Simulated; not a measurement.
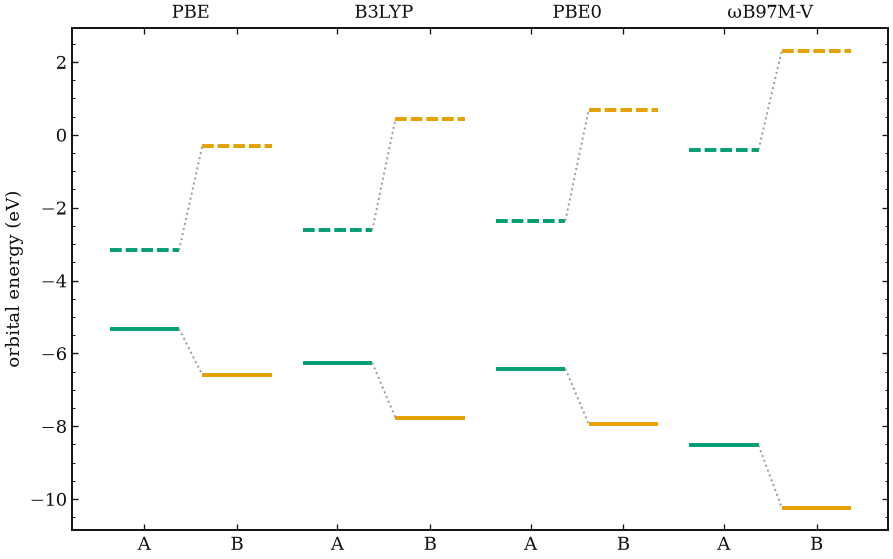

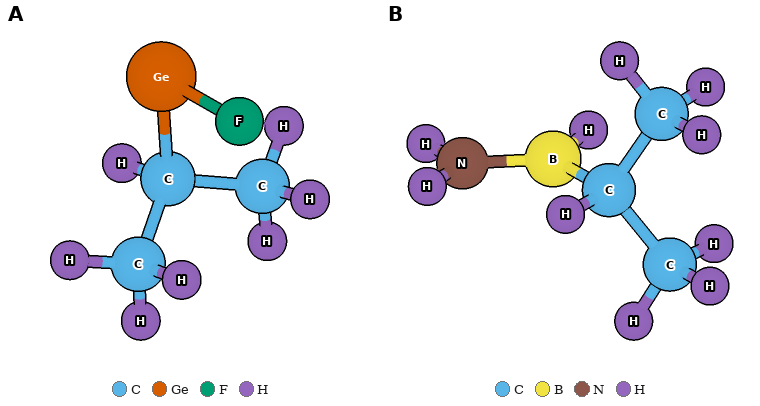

One change: A, C₃H₇FGe (SMILES C[CH](C)[Ge][F]), becomes B, C₃H₁₀BN (SMILES CC(C)BN). GeF (bound through Ge) on C is replaced by BNH₃ (bound through B). HOMO (solid) and LUMO (dashed) computed in def2-TZVPP at PBE0-D4/def2-TZVP geometries, both minima by their frequencies, gas phase. Empty levels above zero depend strongly on the basis.

What does the change do to HOMO and LUMO?

PBE: the HOMO falls by 1.26 eV, the LUMO rises by 2.85 eV, and the separation goes from 2.16 to 6.27 eV. B3LYP: the HOMO falls by 1.51 eV, the LUMO rises by 3.05 eV, and the separation goes from 3.64 to 8.20 eV. PBE0: the HOMO falls by 1.52 eV, the LUMO rises by 3.03 eV, and the separation goes from 4.06 to 8.61 eV. ωB97M-V: the HOMO falls by 1.71 eV, the LUMO rises by 2.72 eV, and the separation goes from 8.12 to 12.55 eV.

Do the functionals agree on the effect?

They agree on the direction for both levels; the HOMO shift lies between −1.71 and −1.26 eV and the LUMO shift between 2.72 and 3.05 eV, while the separations themselves differ by up to 6.3 eV between functionals.

Known limits of this run: one conformer of each flexible molecule.
